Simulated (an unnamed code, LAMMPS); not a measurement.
# Relaxing glassy 81GeO2-15Li2O-4Gd2O3 (mol %) (83 atoms), part 2 of 3

Wanted: the relaxed structure of glassy 81GeO2-15Li2O-4Gd2O3 (mol %) (83 atoms) and its electronic structure.

unnamed code; Kohn-Sham DFT, PBE, PAW (set soft_2), plane waves.

The cell: 22 Ge, 8 Li, 2 Gd and 51 O. The quench rate of 10 K/ps is many orders above laboratory rates. The network of bonds at the start is that of the classical potential that made the cell. Without a Hubbard term or exact exchange, open shells on Gd are likely too delocalised. The Brillouin zone is sampled at Γ only, in a cell whose shortest periodic width is 11 Å.

So far. Step 3 (Single point at the start): Neighbours are counted within 2.23 Å (O-Ge), 2.52 Å (O-Li), 3.07 Å (O-Gd).

### Step 4. Relaxation

The atoms are relaxed in the fixed cell, aiming at the force tolerance of the input.

Contents of input.yaml:

```yaml
crystal:
  lattice:
    - [10.56507, 0.0, 0.0]
    - [0.0, 10.56507, 0.0]
    - [0.0, 0.0, 10.56507]
  atoms:
    [... the 83 atom lines of step 3 ...]
magnetization:
  spin_polarized: true
kpoints:
  mp_grid: { grid: [1, 1, 1] }
hamiltonian:
  xc: pbe
scf:
  occupations: { method: gaussian, width: 0.025 }
output:
  forces: true
relax:
  f_tol: 0.03
  max_steps: 76
```

The run is started by

```bash
$ dft run input.yaml --threads 4 --pin off --max-ram 8192MiB --backend cpu --events-out ev --progress --plain --runs-dir out
```

Numbers of over 12 decimals in the logs are rounded to 6 here.

Output:

```text
[...]
Crystal: 83 atoms, lattice volume = 1179.281 Å³
Basis set: ecut = 420 eV, 22983 PW (Γ), exchange–correlation on 144×144×144 points (8 copies of the dense FFT grid, shifted against one another)
Bands: 427, of which v1, the nominal top of the filled ones, is band 337 counted from 1 (336 counted from 0)
Symmetry: 1 space group operations
[...]
k-points: 1
[...]
Starting moments: Σ|m| = 14 μB on 2 of 83 sites
[...]
SCF iter   1: F=—  HF=-143870.563831 eV  |F-HF|=—  |Δ(HF+E_count)|=         —  Δρ=1.63e-1 (↑1.63e-1 ↓1.63e-1)  dr2=1.83e3  dr2_m=5.55e1  M=0.090 μB ∫|m|=1.831 μB  β_m=0.02  ethr=3.10e-3  ⟨swp⟩=6.0  Hψ=3081  notcnv=0  defer=57
[...]
SCF iter  18: F=-143739.728261 eV  HF=-143739.728262 eV  |F-HF|=4.18e-7  |Δ(HF+E_count)|=   7.61e-6  Δρ=1.04e-5 (↑1.02e-5 ↓1.04e-5)  dr2=5.52e-6  dr2_m=7.02e-9  M=0.000 μB ∫|m|=14.051 μB  ethr=3.34e-9  ⟨swp⟩=3.0  Hψ=2154  notcnv=0
SCF 1 converged in 18 iterations: F = -143739.728261 eV  dr2 = 5.52e-6
[...]
relax step   1: F+E_penalty+E_count = -143739.72826138 eV  Δ(F+E_penalty+E_count) = +0.000e0 eV  max|allowed force component| = 3.593e0 eV/Å  Δτ_max = 0.0000 Å  (18 SCF iters, dr2 threshold 2.25e-5 eV, accepted)
[... from here on, the SCF cycles and remarks between the steps are left out ...]
relax step   2: F+E_penalty+E_count = -143745.39966151 eV  Δ(F+E_penalty+E_count) = -5.671e0 eV  max|allowed force component| = 2.017e0 eV/Å  Δτ_max = 0.1957 Å  (8 SCF iters, dr2 threshold 1.00e-4 eV, accepted)
relax step   3: F+E_penalty+E_count = -143748.22984230 eV  Δ(F+E_penalty+E_count) = -2.830e0 eV  max|allowed force component| = 6.270e-1 eV/Å  Δτ_max = 0.1974 Å  (7 SCF iters, dr2 threshold 1.00e-4 eV, accepted)
relax step   4: F+E_penalty+E_count = -143748.96155556 eV  Δ(F+E_penalty+E_count) = -7.317e-1 eV  max|allowed force component| = 5.272e-1 eV/Å  Δτ_max = 0.2000 Å  (8 SCF iters, dr2 threshold 3.80e-5 eV, accepted)
relax step   5: F+E_penalty+E_count = -143749.30251521 eV  Δ(F+E_penalty+E_count) = -3.410e-1 eV  max|allowed force component| = 3.326e-1 eV/Å  Δτ_max = 0.1903 Å  (8 SCF iters, dr2 threshold 2.69e-5 eV, accepted)
relax step   6: F+E_penalty+E_count = -143749.45224029 eV  Δ(F+E_penalty+E_count) = -1.497e-1 eV  max|allowed force component| = 2.915e-1 eV/Å  Δτ_max = 0.2000 Å  (7 SCF iters, dr2 threshold 4.40e-5 eV, accepted)
relax step   7: F+E_penalty+E_count = -143749.55483661 eV  Δ(F+E_penalty+E_count) = -1.026e-1 eV  max|allowed force component| = 2.282e-1 eV/Å  Δτ_max = 0.1906 Å  (7 SCF iters, dr2 threshold 3.38e-5 eV, accepted)
relax step   8: F+E_penalty+E_count = -143749.59427938 eV  Δ(F+E_penalty+E_count) = -3.944e-2 eV  max|allowed force component| = 2.704e-1 eV/Å  Δτ_max = 0.1949 Å  (7 SCF iters, dr2 threshold 3.19e-5 eV, accepted)
relax step   9: F+E_penalty+E_count = -143749.63905798 eV  Δ(F+E_penalty+E_count) = -4.478e-2 eV  max|allowed force component| = 1.513e-1 eV/Å  Δτ_max = 0.0570 Å  (6 SCF iters, dr2 threshold 4.48e-5 eV, accepted)
relax step  10: F+E_penalty+E_count = -143749.48206107 eV  Δ(F+E_penalty+E_count) = +1.570e-1 eV  max|allowed force component| = 3.629e-1 eV/Å  Δτ_max = 0.2000 Å  (9 SCF iters, dr2 threshold 7.16e-6 eV, rejected (line search))
relax step  11: F+E_penalty+E_count = -143749.65938750 eV  Δ(F+E_penalty+E_count) = -2.033e-2 eV  max|allowed force component| = 5.598e-2 eV/Å  Δτ_max = 0.0725 Å  (11 SCF iters, accepted)
relax step  12: F+E_penalty+E_count = -143749.66145297 eV  Δ(F+E_penalty+E_count) = -2.065e-3 eV  max|allowed force component| = 4.597e-2 eV/Å  Δτ_max = 0.0401 Å  (9 SCF iters, accepted)
relax step  13: F+E_penalty+E_count = -143749.66344037 eV  Δ(F+E_penalty+E_count) = -1.987e-3 eV  max|allowed force component| = 2.180e-2 eV/Å  Δτ_max = 0.0124 Å  (8 SCF iters, accepted)
SCF converged after 8 iterations
Magnetization: 0.0000 μB (337.0000 up, 337.0000 down)
Absolute magnetization: 14.0505 μB (∫|ρ↑−ρ↓|, with the PAW one-centre terms)
[...]
Per-site moments (μB) at R_I (Å): [(7.24784219108871e-6, 0.723625), (-0.000225227, 0.713371), (-2.2313078923576965e-6, 0.754238), (-1.3562451506668877e-5, 0.721023), (-0.000124831, [...]
Free energy (F): -143749.663440 eV
[...]
Internal energy: -143749.663440 eV  (E = F + TS)
E sigma→0 (E₀):  -143749.663440 eV
Fermi energy:    5.176677 eV
[...]
--- Forces (eV/Å), atoms counted from 1 ---
  atom   1  Ge    -0.00436470     0.01754986    -0.00150117
  atom   2  Ge     0.00415061     0.00268785    -0.00294617
  atom   3  Ge     0.00399540    -0.00497714    -0.00761836
  atom   4  Ge    -0.00079001     0.00130332    -0.00704054
  atom   5  Ge    -0.00305003    -0.00120767    -0.00361482
  atom   6  Ge    -0.00117356    -0.00673765    -0.01133195
  atom   7  Ge    -0.01309714     0.01812824    -0.00984362
  atom   8  Ge     0.00256929    -0.00941141    -0.00100428
  atom   9  Ge     0.00585497     0.00490023    -0.00165660
  atom  10  Ge    -0.00751749     0.00799252     0.01312755
  atom  11  Ge     0.00199144     0.00045697     0.00300272
  atom  12  Ge    -0.00284519    -0.00087580     0.00142964
  atom  13  Ge     0.00482444     0.00143299    -0.00023951
  atom  14  Ge     0.01464443    -0.00074855     0.00437453
[...]
atom  82  O     -0.00579715    -0.00752713     0.00491768
  atom  83  O      0.00250179    -0.00404547    -0.00742630
  max |Σ_I F_I| component: 1.61e-4 eV/Å
--- Relaxed structure (13 steps of the walk, 12 accepted, 0 SCFs on fresh bases) ---
  F+E_penalty+E_count = -143749.66344037 eV   max|allowed force component| = 2.180e-2 eV/Å
  atoms:
    - { symbol: Ge, position: [0.155057, 0.612692, 0.680101] }
    - { symbol: Ge, position: [0.821250, 0.234190, 0.807156] }
    - { symbol: Ge, position: [0.933363, 0.699273, 0.231740] }
    - { symbol: Ge, position: [0.874282, 0.487111, 0.672697] }
[...]
- { symbol: O, position: [0.979898, 0.114293, 0.239803] }
```

Elapsed: 4.7 min, on 4 threads of Arm Neoverse V2, shared host; peak memory 2.8 GiB.

Step by step:

| step | energy less that of the first step (eV) | largest force component (eV/Å) |
| --- | --- | --- |
| 1 | 0.0000 | 3.5927 |
| 2 | -5.6714 | 2.0166 |
| 3 | -8.5016 | 0.6270 |
| 4 | -9.2333 | 0.5272 |
| 5 | -9.5743 | 0.3326 |
| 6 | -9.7240 | 0.2915 |
| 7 | -9.8266 | 0.2282 |
| 8 | -9.8660 | 0.2704 |
| 9 | -9.9108 | 0.1513 |
| 10 | -9.7538 | 0.3629 |
| 11 | -9.9311 | 0.0560 |
| 12 | -9.9332 | 0.0460 |
| 13 | -9.9352 | 0.0218 |

Relaxation step 10 was tried and not accepted.

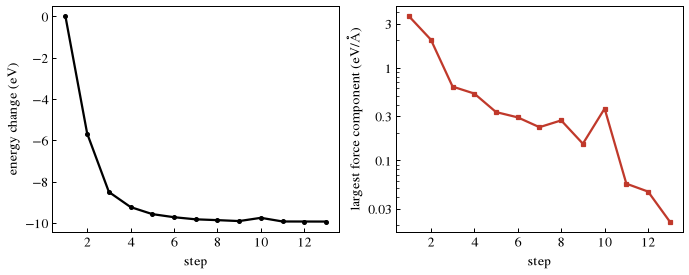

Energy and largest force along the relaxation.

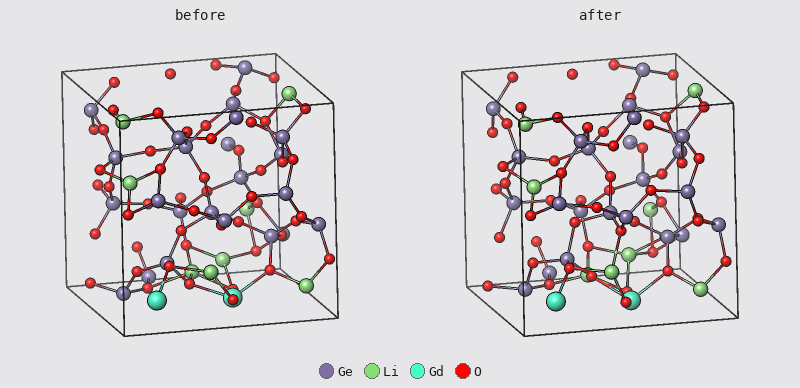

The structure before and after the relaxation, drawn at the same scale. Bonds to atoms that aren't drawn are left out.

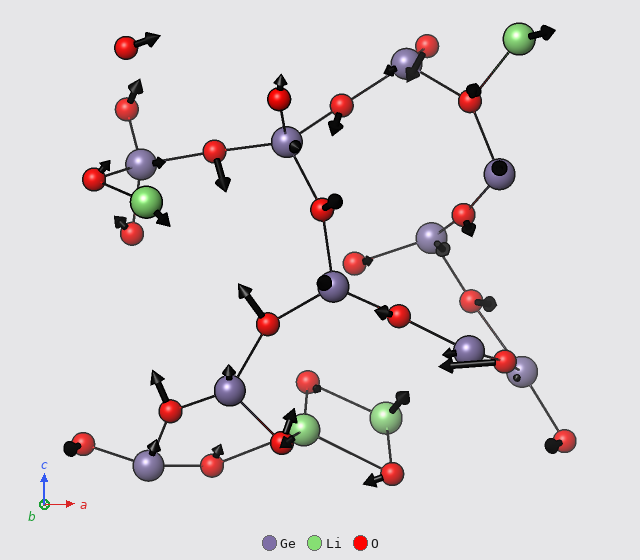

Displacements in the relaxation, exaggerated; the longest in the cell stands for 0.80 Å. Drawn is a slice 5 Å thick, seen along the normal of the ac plane. Bonds to atoms that aren't drawn are left out.

The atoms that moved most (Å):

| atom | dx | dy | dz | length |
| --- | --- | --- | --- | --- |
| O55 | -0.754 | 0.253 | -0.076 | 0.799 |
| O33 | 0.150 | -0.601 | 0.172 | 0.643 |
| O38 | -0.341 | -0.134 | 0.468 | 0.594 |
| O75 | 0.103 | -0.322 | -0.419 | 0.539 |
| Li29 | 0.200 | -0.375 | 0.304 | 0.523 |
| O70 | -0.202 | 0.220 | -0.410 | 0.508 |
| O41 | 0.033 | -0.421 | 0.252 | 0.492 |
| O59 | -0.194 | 0.005 | 0.445 | 0.485 |

The relaxation changed the energy by -120 meV/atom, and atoms moved by 0.32 Å r.m.s., 0.80 Å at most.

### Step 5. Structure statistics after relaxation

Bonds before and after, by the cutoffs listed below:

| pair | bonds before | bonds after | mean before (Å) | mean after (Å) | spread before (Å) | spread after (Å) |
| --- | --- | --- | --- | --- | --- | --- |
| O-Ge | 90 | 90 | 1.736 | 1.792 | 0.057 | 0.043 |
| O-Li | 27 | 30 | 2.071 | 2.029 | 0.154 | 0.136 |
| O-Gd | 10 | 11 | 2.307 | 2.319 | 0.152 | 0.163 |

Density 3.92 g/cm³, 14.21 Å³ an atom.

g(r), total and by pair (bins of 0.2 Å):

| r (Å) | total | O-O | O-Ge | O-Li | O-Gd | Ge-Ge | Ge-Li |
| --- | --- | --- | --- | --- | --- | --- | --- |
| 1.70 | 2.67 | 0.00 | 8.20 | 0.00 | 0.00 | 0.00 | 0.00 |
| 1.90 | 1.71 | 0.00 | 3.56 | 4.70 | 0.00 | 0.00 | 0.00 |
| 2.10 | 0.37 | 0.00 | 0.00 | 2.65 | 1.95 | 0.00 | 0.00 |
| 2.30 | 0.32 | 0.00 | 0.07 | 1.13 | 5.38 | 0.00 | 0.00 |
| 2.50 | 0.21 | 0.33 | 0.00 | 0.00 | 1.56 | 0.00 | 0.00 |
| 2.70 | 0.59 | 1.36 | 0.00 | 0.17 | 0.62 | 0.00 | 0.70 |
| 2.90 | 1.60 | 3.89 | 0.05 | 0.14 | 0.00 | 0.00 | 1.93 |
| 3.10 | 1.11 | 1.83 | 0.26 | 0.46 | 0.00 | 1.58 | 2.20 |
| 3.30 | 1.20 | 0.91 | 0.50 | 1.16 | 0.00 | 4.28 | 3.88 |
| 3.50 | 0.86 | 0.80 | 0.81 | 0.94 | 0.37 | 1.29 | 0.66 |
| 3.70 | 0.95 | 0.76 | 1.04 | 1.25 | 2.00 | 0.00 | 0.59 |
| 3.90 | 0.97 | 0.68 | 1.54 | 1.06 | 0.59 | 0.00 | 0.52 |
| 4.10 | 1.00 | 0.49 | 1.38 | 1.91 | 1.12 | 0.69 | 1.12 |
| 4.30 | 1.18 | 0.84 | 1.54 | 1.31 | 1.51 | 0.84 | 1.16 |
| 4.50 | 1.16 | 0.64 | 2.00 | 1.14 | 0.67 | 0.58 | 1.06 |
| 4.70 | 1.01 | 0.73 | 1.31 | 1.00 | 1.67 | 1.50 | 0.36 |
| 4.90 | 0.95 | 1.09 | 0.65 | 1.11 | 1.16 | 1.46 | 1.00 |
| 5.10 | 0.97 | 1.07 | 0.69 | 0.80 | 2.67 | 1.63 | 0.62 |

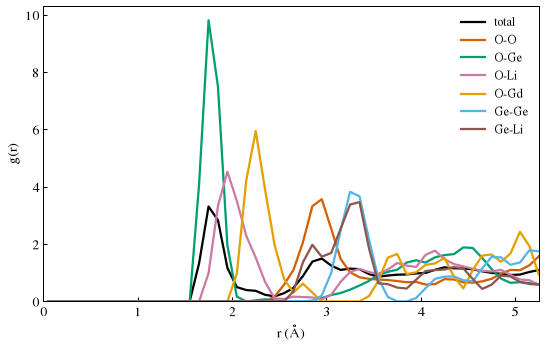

Pair distribution functions, lightly smoothed.

Bonds by pair of elements; cutoffs follow the first minimum of g(r), held within bounds set by covalent radii, and pairs that aren't listed don't count as bonded:

| pair A-B | cutoff (Å) | bonds | mean length (Å) | spread (Å) | shortest (Å) | B about A | A about B |
| --- | --- | --- | --- | --- | --- | --- | --- |
| O-Ge | 2.17 | 90 | 1.79 | 0.043 | 1.72 | 1.76 | 4.09 |
| O-Li | 2.48 | 30 | 2.03 | 0.136 | 1.81 | 0.588 | 3.75 |
| O-Gd | 3.07 | 11 | 2.32 | 0.163 | 2.15 | 0.216 | 5.5 |

How many atoms have how many bonded neighbours:

| element | mean | 2 | 3 | 4 | 5 | 6 |
| --- | --- | --- | --- | --- | --- | --- |
| Gd | 5.5 | 0 | 0 | 0 | 1 | 1 |
| Ge | 4.09 | 0 | 0 | 20 | 2 | 0 |
| Li | 3.75 | 0 | 3 | 4 | 1 | 0 |
| O | 2.57 | 26 | 21 | 4 | 0 | 0 |

Bond angles, per cent of each kind in bins of 5°:

| angle (°) | O-Ge-O | Ge-O-Li | O-Li-O | Ge-O-Ge | O-Gd-O |
| --- | --- | --- | --- | --- | --- |
| 65–70 | 0.0 | 0.0 | 0.0 | 0.0 | 4.0 |
| 70–75 | 0.0 | 0.0 | 4.7 | 0.0 | 4.0 |
| 75–80 | 0.0 | 0.0 | 7.0 | 0.0 | 12.0 |
| 80–85 | 1.4 | 2.3 | 2.3 | 0.0 | 8.0 |
| 85–90 | 2.9 | 9.3 | 9.3 | 0.0 | 8.0 |
| 90–95 | 3.6 | 7.0 | 4.7 | 0.0 | 16.0 |
| 95–100 | 8.6 | 9.3 | 7.0 | 0.0 | 12.0 |
| 100–105 | 12.9 | 7.0 | 9.3 | 0.0 | 0.0 |
| 105–110 | 25.7 | 4.7 | 7.0 | 0.0 | 4.0 |
| 110–115 | 23.6 | 9.3 | 9.3 | 0.0 | 0.0 |
| 115–120 | 15.0 | 16.3 | 7.0 | 5.1 | 4.0 |
| 120–125 | 2.1 | 16.3 | 4.7 | 12.8 | 8.0 |
| 125–130 | 1.4 | 7.0 | 4.7 | 25.6 | 4.0 |
| 130–135 | 0.7 | 0.0 | 4.7 | 12.8 | 0.0 |
| 135–140 | 0.0 | 11.6 | 9.3 | 15.4 | 4.0 |
| 140–145 | 0.7 | 0.0 | 4.7 | 12.8 | 0.0 |
| 145–150 | 0.0 | 0.0 | 2.3 | 7.7 | 4.0 |
| 150–155 | 0.0 | 0.0 | 0.0 | 5.1 | 0.0 |
| 155–160 | 0.0 | 0.0 | 0.0 | 0.0 | 0.0 |
| 160–165 | 0.0 | 0.0 | 0.0 | 2.6 | 0.0 |
| 165–170 | 0.7 | 0.0 | 2.3 | 0.0 | 8.0 |
| 170–175 | 0.7 | 0.0 | 0.0 | 0.0 | 0.0 |

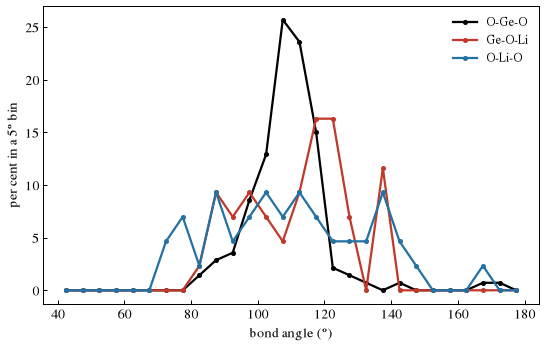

Distributions of the most common bond angles.

Bond angles (no mean is given where the spread exceeds 20°):

| angle | count | mean (°) | spread (°) |
| --- | --- | --- | --- |
| O-Ge-O | 140 | 109 | 11.8 |
| Ge-O-Li | 43 | 112 | 15.7 |
| O-Li-O | 43 | - | - |
| Ge-O-Ge | 39 | 134 | 10.3 |
| O-Gd-O | 25 | - | - |

Oxygen atoms by the number of network formers (Si, P, Ge, B, Al, As, Ga) bound to them:

| network formers bound to O | O atoms | per cent |
| --- | --- | --- |
| 0 | 0 | 0 |
| 1 | 12 | 23.5 |
| 2 | 39 | 76.5 |

Network units: each former by its oxygen neighbours and how many of them bridge to another former:

| former | O neighbours | bridging O | atoms |
| --- | --- | --- | --- |
| Ge | 4 | 2 | 2 |
| Ge | 4 | 3 | 8 |
| Ge | 4 | 4 | 10 |
| Ge | 5 | 5 | 2 |

Bond length by coordination (bonds to H left out):

| element | coordination | atoms | mean bond length (Å) |
| --- | --- | --- | --- |
| Gd | 5 | 1 | 2.28 |
| Gd | 6 | 1 | 2.35 |
| Ge | 4 | 20 | 1.78 |
| Ge | 5 | 2 | 1.87 |
| Li | 3 | 3 | 1.94 |
| Li | 4 | 4 | 2.06 |
| Li | 5 | 1 | 2.10 |
| O | 2 | 26 | 1.79 |
| O | 3 | 21 | 1.93 |
| O | 4 | 4 | 2.04 |

Rings of the network by King's shortest-path rule, up to 12 atoms, one path for each pair of neighbours; H, halogens, alkali and alkaline-earth atoms are left out, and the last column divides by all other atoms, bonded or not:

| ring size (atoms) | rings | per network atom |
| --- | --- | --- |
| 4 | 1 | 0.013 |
| 6 | 2 | 0.027 |
| 8 | 9 | 0.12 |
| 10 | 13 | 0.173 |
| 12 | 11 | 0.147 |

By these cutoffs 50 % of Gd atoms have 5 and as many 6, 91 % of Ge atoms have 4, 50 % of Li atoms have 4 and 51 % of O atoms have 2 bonded neighbours. The O-Ge-O angle averages 109° with a spread of 12°. Counting bonds to Ge alone, not to Gd, 76 % of the oxygens join two of these atoms and 24 % one. The commonest Ge unit has 4 oxygens, 4 of them shared with other formers (10 of 22 atoms). Rings of 10 atoms are the most common (36 % of those counted); sizes run from 4 to 12, where the search stops.

(Continued in part 3 of 3.)

[Logs are printed without paths, hosts, clocks, repeated set-up lines and the standing remarks that a program may print on its own settings, such as how far it seeks lower states.]

[Hosts, paths, dates, database ids (printed as entryN), source tags and the programs' standing remarks are cut or masked in the printed files.]
